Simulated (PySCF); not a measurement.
**Ba²⁺: atomic calculation**

Ba²⁺, configuration 1s2 2s2 2p6 3s2 3p6 3d10 4s2 4p6 4d10 5s2 5p6, multiplicity 1. Computed at this level: unrestricted B97-3, x2c-TZVPPall, spin-free X2C-1e, Gaussian nucleus (PySCF).

## Input
```python
from pyscf import gto, scf, dft, mp, cc
import basis_set_exchange as bse
mol = gto.M(atom="Ba 0 0 0", charge=2, spin=0, symmetry="D2h",
            basis=gto.basis.parse(bse.get_basis("x2c-TZVPPall", elements=["Ba"], fmt="nwchem")),
            nucmod="G")
mf = dft.UKS(mol, xc="HYB_GGA_XC_B97_3").sfx2c1e()
mf.irrep_nelec = {'Ag': (9, 9), 'B1g': (2, 2), 'B2g': (2, 2), 'B3g': (2, 2), 'B1u': (4, 4), 'B2u': (4, 4), 'B3u': (4, 4)}
mf.kernel()
```

The script is an equivalent of what the driver set up; the driver started from orbitals of its own, so the log can be shorter than this script's would be, and it computed the properties (radii, ⟨L²⟩, response) afterwards. It held the occupations shell by shell, which the script's counts by irreducible representation don't always enforce.

Hardware: 1 CPU thread, shared host.

## The program's output (extracts)
```
damping factor = 0
level_shift factor = 0
DIIS = <class 'pyscf.scf.diis.CDIIS'>
diis_start_cycle = 1
diis_space = 10
diis_damp = 0
SCF conv_tol = 1e-09
SCF conv_tol_grad = None
number electrons alpha = 27  beta = 27
XC functionals = HYB_GGA_XC_B97_3
    T. W. Keal and D. J. Tozer.,  J. Chem. Phys. 123, 121103 (2005)
cycle= 1 E= -8133.74173234932  delta_E= -0.006  |g|= 0.0221  |ddm|= 0.218
cycle= 2 E= -8133.74181459972  delta_E= -8.23e-05  |g|= 0.0128  |ddm|= 0.0538
cycle= 3 E= -8133.74184127766  delta_E= -2.67e-05  |g|= 0.000617  |ddm|= 0.0164
cycle= 4 E= -8133.7418413039  delta_E= -2.62e-08  |g|= 2.18e-05  |ddm|= 0.000537
cycle= 5 E= -8133.74184130407  delta_E= -1.67e-10  |g|= 1.62e-06  |ddm|= 4.57e-05
converged SCF energy = -8133.74184130407  <S^2> = 3.5527137e-15  2S+1 = 1
```

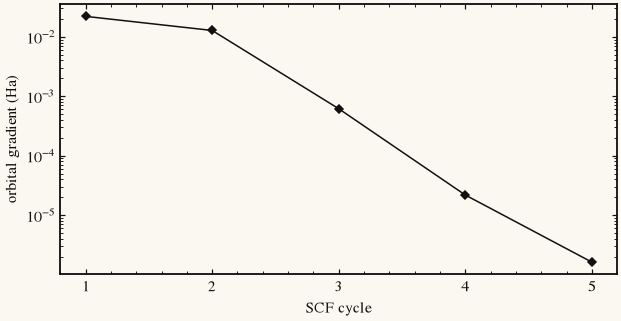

**Figure 1.** Convergence: orbital gradient against the SCF cycle. The residual falls at every step. It goes from 0.022 to 1.6×10⁻⁶ in 5 steps.

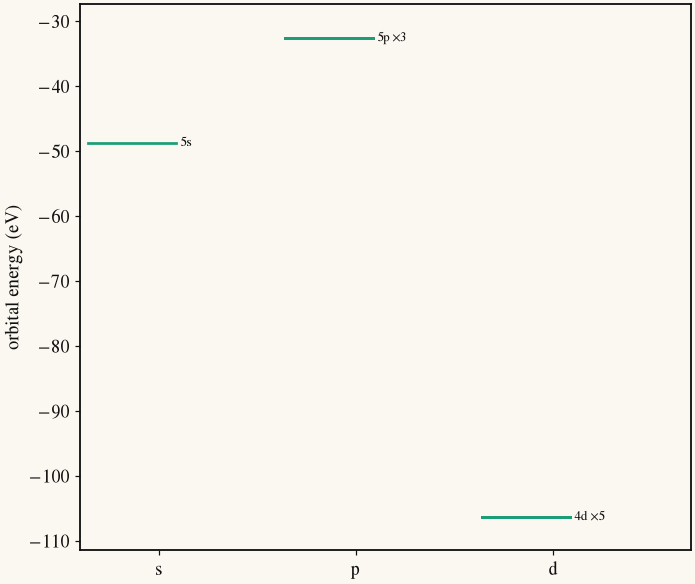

**Figure 2.** Orbital energies of the mean field, from the top down to −106.3 eV, by angular momentum; ×n counts the orbitals under one label. The highest filled orbital is 5p at −32.6 eV, the lowest empty one d at −11.6 eV.

## Key numbers

```
      quantity                     value
       outcome                 converged
  total energy        −8133.7418 hartree
SCF iterations                         5
      CPU time  0.79 s (integrals apart)
```
